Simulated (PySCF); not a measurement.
**Ce(COT)(OH)2: forces at shaken geometries**

Aim: move all atoms of relaxed Ce(COT)(OH)2 at random and read energies and forces. It is a constructed species; whether it can be made isn't addressed.

Program: PySCF 2.14.0. Level of theory: BP86, Ce lcecp-2-SVP with ECP46, C def2-SVP, H def2-SVP, O def2-SVP; scalar-relativistic core potentials, no spin–orbit coupling. These are calculated values, not measurements.

2 further runs of the same task are left out: 2 for a known fault of the program. Runs told in other sessions of the task aren't counted.

## Step 1: The system as given

21 atoms, charge 0, spin multiplicity 1.

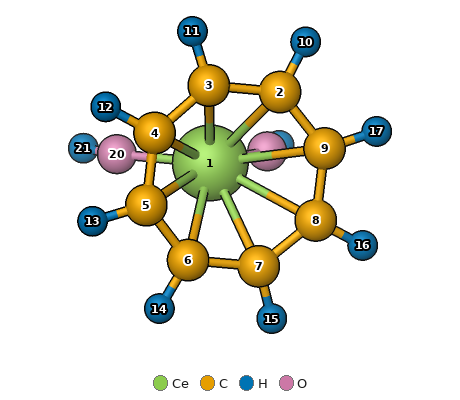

The structure; cerium green, carbon amber, hydrogen blue, oxygen pink; atoms are numbered from 1 in the order of the file.

Coordinates:

```
Ce    0.0000    0.0000   -0.5604
C     0.9406    1.6084    1.3275
C    -0.4805    1.8003    1.3048
C    -1.6075    0.9335    1.4153
C    -1.7946   -0.4749    1.4355
C    -0.9406   -1.6084    1.3275
C     0.4805   -1.8003    1.3048
C     1.6075   -0.9335    1.4153
C     1.7946    0.4749    1.4355
H     1.4966    2.5528    1.2066
H    -0.7640    2.8579    1.1745
H    -2.5617    1.4804    1.3404
H    -2.8597   -0.7519    1.3728
H    -1.4966   -2.5528    1.2066
H     0.7640   -2.8579    1.1745
H     2.5617   -1.4804    1.3404
H     2.8597    0.7519    1.3728
O     1.5076   -0.0412   -2.0110
H     1.9653   -0.0627   -2.8667
O    -1.5076    0.0412   -2.0110
H    -1.9653    0.0627   -2.8667
```

Formal oxidation states: Ce +4. Ligands: COT is cyclooctatetraene. The 4f shell is empty and lies in the core potential. An earlier session relaxed this geometry at BP86, Ce lcecp-2-SVP with ECP46, C def2-SVP, H def2-SVP, O def2-SVP (singlet, point group C2).

Its energy there is -499.747245 Eh.

## Step 2: Atoms moved at random, σ = 0.15 Å

Contents of run.py (the lines that set the calculation):

```python
mol = gto.M(atom='''
Ce    -0.06479     0.03439    -0.56820
C      0.64833     1.62835     1.38084
C     -0.43078     1.76011     1.18978
C     -1.52063     0.56590     1.34478
C     -1.62590    -0.81733     1.38687
C     -0.98671    -1.42474     1.41709
C      0.29585    -1.52113     1.43587
C      1.76664    -0.94814     1.47597
C      1.68963     0.44643     1.37514
H      1.67733     2.68824     1.13873
H     -0.66959     2.93444     1.00204
H     -2.37803     1.83324     1.14375
H     -2.64562    -0.55560     1.25777
H     -1.68733    -2.43267     1.13405
H      0.71015    -2.94044     0.88316
H      2.66561    -1.64926     1.41351
H      2.91855     0.53941     1.42226
O      1.51349    -0.18644    -1.88277
H      1.80088     0.05238    -2.56865
O     -1.54304     0.07515    -1.90896
H     -2.13405    -0.08230    -2.63398''',
    basis={'Ce': 'lcecp-2-SVP', 'C': 'def2-SVP', 'H': 'def2-SVP', 'O': 'def2-SVP'},
    ecp={'Ce': 'lcecp-2-SVP'},
    charge=0, spin=0)
mf = dft.RKS(mol, xc='B88,P86')
mf.grids.atom_grid = (50, 194)  # f atoms: unpruned, at least (60, 302)
mf = mf.density_fit()  # fitting sets: Ce AutoAux, C def2-universal-JKFIT, H def2-universal-JKFIT, O def2-universal-JKFIT
mf.conv_tol = 1e-08; mf.max_cycle = 55
mf.kernel(dm0)  # dm0: the density of the relaxed state
```

Started as:

```bash
OMP_NUM_THREADS=4 python run.py
```

What it wrote:

```text
init E= -498.451085011334
cycle= 1 E= -497.826618407746  delta_E= 0.624  |g|= 1.48  |ddm|= 6.21
cycle= 2 E= -489.458444653382  delta_E= 8.37  |g|= 4.87  |ddm|= 10.9
cycle= 3 E= -498.364005586363  delta_E= -8.91  |g|= 0.554  |ddm|= 10.2
cycle= 4 E= -498.352675992903  delta_E= 0.0113  |g|= 0.606  |ddm|= 3.34
cycle= 5 E= -498.452741509435  delta_E= -0.1  |g|= 0.172  |ddm|= 1.79
cycle= 6 E= -498.458626126149  delta_E= -0.00588  |g|= 0.0937  |ddm|= 0.434
cycle= 7 E= -498.46084759439  delta_E= -0.00222  |g|= 0.0288  |ddm|= 0.215
cycle= 8 E= -498.461034403081  delta_E= -0.000187  |g|= 0.0133  |ddm|= 0.0904
cycle= 9 E= -498.461077271715  delta_E= -4.29e-05  |g|= 0.0045  |ddm|= 0.0332
cycle= 10 E= -498.461082308722  delta_E= -5.04e-06  |g|= 0.00132  |ddm|= 0.00875
cycle= 11 E= -498.461082622829  delta_E= -3.14e-07  |g|= 0.000515  |ddm|= 0.00305
cycle= 12 E= -498.461082685779  delta_E= -6.29e-08  |g|= 0.000241  |ddm|= 0.0015
cycle= 13 E= -498.461082700487  delta_E= -1.47e-08  |g|= 7.38e-05  |ddm|= 0.00056
cycle= 14 E= -498.46108270194  delta_E= -1.45e-09  |g|= 2.23e-05  |ddm|= 0.000141
Extra cycle  E= -498.4610827012  delta_E= 7.4e-10  |g|= 5.85e-05  |ddm|= 0.000118
converged SCF energy = -498.4610827012
```

It took 31 s on 4 threads of Arm Neoverse V1, shared host.

It gives: E = -498.461083 Eh (+34.998 eV from the relaxed state), frontier levels not given, since the 4f levels lie in the core, Mulliken charge on Ce1 +1.01 e, largest force component 79.886 eV/Å. The large-core potential holds the 4f shell empty.

| atom | Fx | Fy | Fz (eV/Å) |
| --- | --- | --- | --- |
| Ce1 | 1.824 | -1.963 | 2.117 |
| C2 | 35.599 | -3.197 | 3.441 |
| C3 | -28.537 | 3.887 | -3.076 |
| C4 | 0.058 | 13.313 | -0.851 |
| C5 | -79.410 | 79.886 | -2.644 |
| C6 | 68.850 | -79.869 | 2.083 |
| C7 | 13.947 | -7.083 | -2.364 |
| C8 | -7.002 | -0.303 | 0.066 |
| C9 | 4.327 | 1.221 | 1.096 |
| H10 | -2.940 | -2.317 | 0.664 |
| H11 | -0.877 | -2.625 | 0.362 |
| H12 | 0.354 | -4.628 | 0.623 |
| H13 | -2.848 | -2.329 | -0.190 |
| H14 | 2.462 | -0.414 | 0.862 |
| H15 | -1.155 | 3.127 | 1.506 |
| H16 | -1.145 | 1.021 | -0.001 |
| H17 | -2.650 | 1.998 | -0.315 |
| O18 | -6.666 | -5.352 | 15.789 |
| H19 | 7.577 | 5.691 | -17.181 |
| O20 | -0.937 | -0.041 | -1.000 |
| H21 | -0.828 | -0.022 | -0.988 |

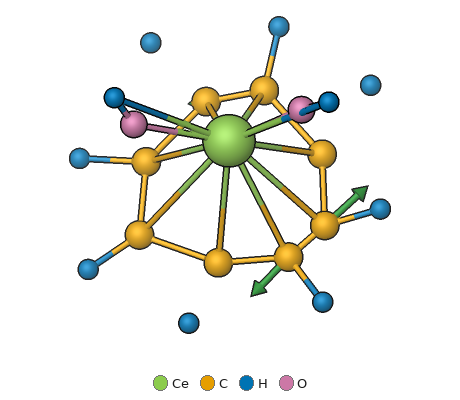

Forces as arrows, the longest for the largest force.

## Step 3: Atoms moved at random, σ = 0.15 Å

Contents of run.py (the lines that set the calculation):

```python
mol = gto.M(atom='''
Ce     0.20536    -0.02957    -0.49348
C      0.83687     1.90993     1.05777
C     -0.52892     1.95564     1.73696
C     -1.52507     0.99528     1.43561
C     -1.71750    -0.35552     1.57607
C     -1.03804    -1.49946     1.16736
C      0.35803    -2.05109     1.38686
C      1.50219    -1.12097     1.48346
C      1.79861     0.51254     1.27531
H      1.68631     2.56648     1.11465
H     -0.60744     2.77122     1.30880
H     -2.70285     1.61399     1.15084
H     -2.76401    -0.75860     1.42563
H     -1.45952    -2.53600     1.17004
H      0.58139    -2.76703     1.30032
H      2.52134    -1.71138     1.45935
H      2.88879     0.76548     0.99785
O      1.40198    -0.07345    -1.99911
H      2.03415    -0.28983    -2.87534
O     -1.53601     0.05484    -1.96600
H     -1.93566     0.04749    -2.87392''',
    basis={'Ce': 'lcecp-2-SVP', 'C': 'def2-SVP', 'H': 'def2-SVP', 'O': 'def2-SVP'},
    ecp={'Ce': 'lcecp-2-SVP'},
    charge=0, spin=0)
mf = dft.RKS(mol, xc='B88,P86')
mf.grids.atom_grid = (50, 194)  # f atoms: unpruned, at least (60, 302)
mf = mf.density_fit()  # fitting sets: Ce AutoAux, C def2-universal-JKFIT, H def2-universal-JKFIT, O def2-universal-JKFIT
mf.conv_tol = 1e-08; mf.max_cycle = 55
mf.kernel(dm0)  # dm0: the density of the relaxed state
```

Started as:

```bash
OMP_NUM_THREADS=4 python run.py
```

What it wrote:

```text
init E= -498.668499942989
cycle= 1 E= -498.662168858466  delta_E= 0.00633  |g|= 1.42  |ddm|= 3.63
cycle= 2 E= -485.651309001013  delta_E=   13  |g|= 5.18  |ddm|= 15.1
cycle= 3 E= -499.068912802391  delta_E= -13.4  |g|= 0.844  |ddm|= 14.7
cycle= 4 E= -498.923744421293  delta_E= 0.145  |g|=  1.1  |ddm|= 2.59
cycle= 5 E= -499.269018780172  delta_E= -0.345  |g|= 0.284  |ddm|=  1.6
cycle= 6 E= -499.286297353499  delta_E= -0.0173  |g|= 0.145  |ddm|= 0.557
cycle= 7 E= -499.292449305498  delta_E= -0.00615  |g|= 0.0475  |ddm|= 0.256
cycle= 8 E= -499.292952139822  delta_E= -0.000503  |g|= 0.0237  |ddm|= 0.0867
cycle= 9 E= -499.293096310767  delta_E= -0.000144  |g|= 0.00683  |ddm|= 0.0336
cycle= 10 E= -499.293107943725  delta_E= -1.16e-05  |g|= 0.00234  |ddm|= 0.0107
cycle= 11 E= -499.29310911631  delta_E= -1.17e-06  |g|= 0.000943  |ddm|= 0.00326
cycle= 12 E= -499.293109302081  delta_E= -1.86e-07  |g|= 0.00042  |ddm|= 0.00151
cycle= 13 E= -499.293109347314  delta_E= -4.52e-08  |g|= 0.000147  |ddm|= 0.000599
cycle= 14 E= -499.293109352473  delta_E= -5.16e-09  |g|= 4.49e-05  |ddm|= 0.000197
Extra cycle  E= -499.293109348807  delta_E= 3.67e-09  |g|= 0.000124  |ddm|= 0.000221
converged SCF energy = -499.293109348807
```

It took 31 s on 4 threads of Arm Neoverse V1, shared host.

It gives: E = -499.293109 Eh (+12.358 eV from the relaxed state), frontier levels not given, since the 4f levels lie in the core, Mulliken charge on Ce1 +1.03 e, largest force component 38.418 eV/Å. The large-core potential holds the 4f shell empty.

| atom | Fx | Fy | Fz (eV/Å) |
| --- | --- | --- | --- |
| Ce1 | -5.592 | 0.839 | 0.431 |
| C2 | 2.157 | -6.978 | 3.294 |
| C3 | 4.162 | -7.973 | -0.764 |
| C4 | -4.160 | 3.871 | 0.797 |
| C5 | -2.354 | -2.429 | -1.589 |
| C6 | 3.985 | -5.139 | 2.046 |
| C7 | -8.623 | 38.418 | 3.281 |
| C8 | 2.004 | 1.637 | -0.641 |
| C9 | -0.828 | -1.152 | 0.255 |
| H10 | 0.002 | 1.540 | 0.011 |
| H11 | -3.393 | 9.920 | -3.277 |
| H12 | 3.327 | -1.747 | 1.161 |
| H13 | 0.130 | 1.295 | 0.293 |
| H14 | -1.691 | 0.973 | -0.426 |
| H15 | 9.409 | -33.259 | -3.918 |
| H16 | -1.437 | 1.240 | 0.051 |
| H17 | -1.204 | -0.704 | 0.644 |
| O18 | 5.277 | -1.356 | -6.163 |
| H19 | -2.458 | 0.932 | 3.229 |
| O20 | 0.848 | 0.033 | 0.384 |
| H21 | 0.438 | 0.041 | 0.901 |

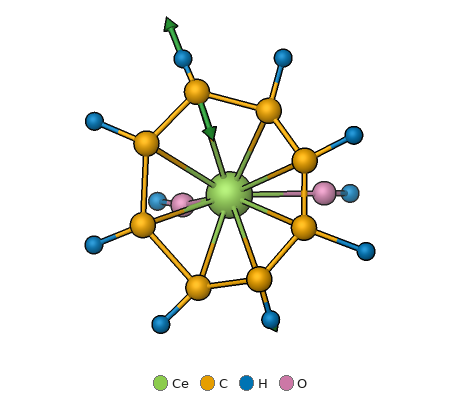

Forces as arrows, the longest for the largest force.

## Step 4: Atoms moved at random, σ = 0.03 Å

Contents of run.py (the lines that set the calculation):

```python
mol = gto.M(atom='''
Ce     0.03466     0.00466    -0.56433
C      0.90241     1.60540     1.30627
C     -0.47869     1.82860     1.29015
C     -1.66972     0.94552     1.36423
C     -1.81468    -0.46899     1.45458
C     -0.94189    -1.58419     1.35919
C      0.44043    -1.78251     1.30329
C      1.61739    -0.91198     1.42044
C      1.82243     0.47956     1.41002
H      1.50603     2.47252     1.19169
H     -0.74199     2.85335     1.09652
H     -2.53619     1.44293     1.32963
H     -2.88545    -0.75526     1.40753
H     -1.49471    -2.54489     1.23780
H      0.78986    -2.83270     1.20081
H      2.57554    -1.48100     1.33614
H      2.83376     0.81446     1.35529
O      1.52024    -0.03757    -1.96409
H      1.99160    -0.05675    -2.84980
O     -1.53116     0.00790    -1.99951
H     -1.93987     0.00093    -2.84680''',
    basis={'Ce': 'lcecp-2-SVP', 'C': 'def2-SVP', 'H': 'def2-SVP', 'O': 'def2-SVP'},
    ecp={'Ce': 'lcecp-2-SVP'},
    charge=0, spin=0)
mf = dft.RKS(mol, xc='B88,P86')
mf.grids.atom_grid = (50, 194)  # f atoms: unpruned, at least (60, 302)
mf = mf.density_fit()  # fitting sets: Ce AutoAux, C def2-universal-JKFIT, H def2-universal-JKFIT, O def2-universal-JKFIT
mf.conv_tol = 1e-08; mf.max_cycle = 55
mf.kernel(dm0)  # dm0: the density of the relaxed state
```

Started as:

```bash
OMP_NUM_THREADS=4 python run.py
```

What it wrote:

```text
init E= -499.750470423693
cycle= 1 E= -499.7227293094  delta_E= 0.0277  |g|= 0.0898  |ddm|= 0.592
cycle= 2 E= -499.713408264544  delta_E= 0.00932  |g|= 0.192  |ddm|= 0.506
cycle= 3 E= -499.724788126903  delta_E= -0.0114  |g|= 0.0424  |ddm|= 0.371
cycle= 4 E= -499.725213673833  delta_E= -0.000426  |g|= 0.0151  |ddm|= 0.067
cycle= 5 E= -499.725267430516  delta_E= -5.38e-05  |g|= 0.0037  |ddm|= 0.0196
cycle= 6 E= -499.725270024658  delta_E= -2.59e-06  |g|= 0.00139  |ddm|= 0.00471
cycle= 7 E= -499.725270443404  delta_E= -4.19e-07  |g|= 0.000515  |ddm|= 0.00233
cycle= 8 E= -499.725270511543  delta_E= -6.81e-08  |g|= 0.000196  |ddm|= 0.00104
cycle= 9 E= -499.725270521201  delta_E= -9.66e-09  |g|= 7.17e-05  |ddm|= 0.000346
Extra cycle  E= -499.725270501832  delta_E= 1.94e-08  |g|= 0.000185  |ddm|= 0.000391
converged SCF energy = -499.725270501832
```

It took 26 s on 4 threads of Arm Neoverse V1, shared host.

Result: E = -499.725271 Eh (+0.598 eV from the relaxed state), frontier levels not given, since the 4f levels lie in the core, Mulliken charge on Ce1 +1.00 e, largest force component 5.634 eV/Å. The large-core potential holds the 4f shell empty.

| atom | Fx | Fy | Fz (eV/Å) |
| --- | --- | --- | --- |
| Ce1 | -1.248 | -0.119 | 0.609 |
| C2 | 1.441 | -1.700 | 0.301 |
| C3 | -2.233 | -1.858 | -0.087 |
| C4 | 5.634 | -1.527 | 0.503 |
| C5 | -0.304 | 0.415 | -0.216 |
| C6 | -1.455 | -0.477 | -0.098 |
| C7 | 2.798 | 0.370 | 0.188 |
| C8 | -0.282 | -1.013 | -0.254 |
| C9 | -2.395 | 0.391 | 0.248 |
| H10 | 0.481 | 1.504 | -0.208 |
| H11 | -0.310 | 0.940 | -0.038 |
| H12 | -3.877 | 2.305 | -0.302 |
| H13 | 0.226 | -0.052 | -0.002 |
| H14 | 0.098 | 0.330 | 0.083 |
| H15 | -0.407 | 0.186 | -0.021 |
| H16 | -0.451 | 0.138 | 0.047 |
| H17 | 1.242 | 0.158 | -0.081 |
| O18 | 1.313 | -0.007 | -2.096 |
| H19 | -0.653 | 0.030 | 1.287 |
| O20 | 1.136 | -0.014 | 1.626 |
| H21 | -0.756 | -0.002 | -1.488 |

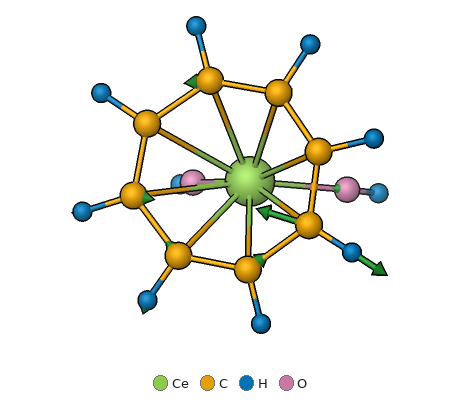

Forces as arrows, the longest for the largest force.

## Step 5: The displacements side by side

| σ (Å) | energy rise (eV) | harmonic estimate −½ F·u (eV) | largest force component (eV/Å) |
| --- | --- | --- | --- |
| 0.15 | 34.998 | 45.264 | 79.89 |
| 0.15 | 12.358 | 13.314 | 38.42 |
| 0.03 | 0.598 | 0.617 | 5.63 |

Every displacement raises the energy. For a harmonic well the rise equals −½ F·u; the two differ by at most 29 % here (a move with σ = 0.15 Å), from anharmonicity, the grid and the small forces left at the relaxed point. The largest moves cost over 1 eV, far outside the harmonic range, so agreement there can come from errors that cancel between squeezed and stretched bonds. The bases are small and lack diffuse functions. Spin–orbit coupling is left out. The core potential fixes the 4f count, so no charge can pass from the ligands into that shell.
